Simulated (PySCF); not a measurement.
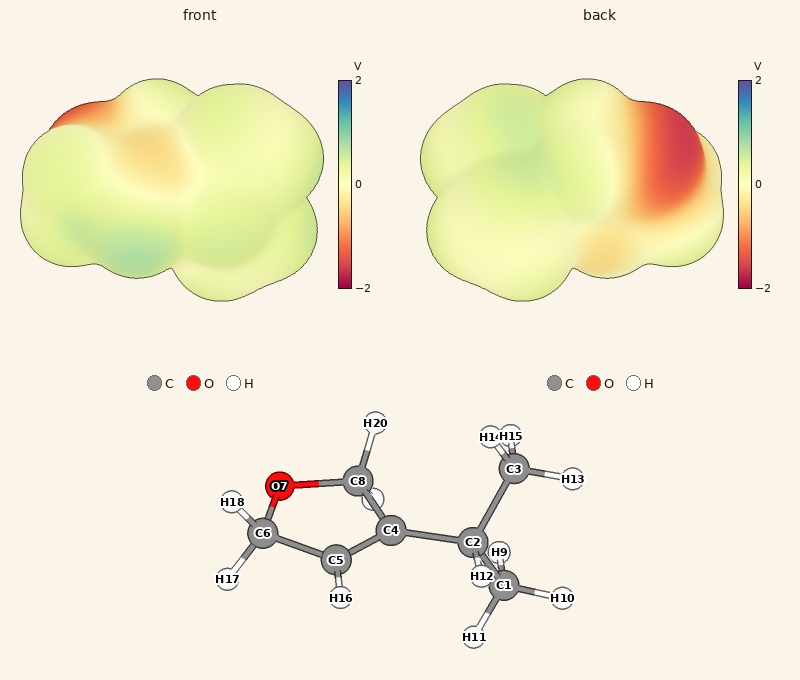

The picture shows: C7H12O (SMILES CC(C)C1=CCOC1). The electrostatic potential painted on the density surface at 0.001 e/bohr³, seen from the front and from behind; the colour scale runs from red (negative) to blue (positive). The bare structure is drawn below in the same view.

Geometry: GFN2-xTB.

These are results of PySCF, PBE0/pcSseg-1, SCF density, gas phase, non-relativistic, not measurements.

```xyz
20

C    -1.5903   -1.3202   -0.5337
C    -1.1278    0.1257   -0.3333
C    -1.8174    0.7439    0.8845
C     0.3619    0.1838   -0.2006
C     1.2415    0.7056   -1.0431
C     2.6309    0.5265   -0.5196
O     2.4830   -0.1721    0.7076
C     1.1068   -0.3945    0.9725
H    -1.3794   -1.9148    0.3516
H    -2.6616   -1.3480   -0.7181
H    -1.0797   -1.7672   -1.3833
H    -1.4026    0.7038   -1.2228
H    -2.8920    0.7860    0.7222
H    -1.4546    1.7545    1.0571
H    -1.6287    0.1482    1.7745
H     1.0458    1.1964   -1.9781
H     3.2599   -0.0627   -1.2019
H     3.1326    1.4887   -0.3387
H     0.9322   -1.4730    1.0854
H     0.8344    0.1003    1.9149
```

Question: Describe the electrostatic potential map.

Answer: The most negative region (about −1.6 V) lies over O7, the most positive (about +0.7 V) over H16. O7 is a likely acceptor of a hydrogen bond.

Cost: the PBE0/pcSseg-1 NMR shielding run behind this (20 atoms in its input) needed 41 s (wall time) on one thread of Arm Neoverse V1, with a peak memory of 0.77 GiB. The host was shared with other jobs, which can slow a run.
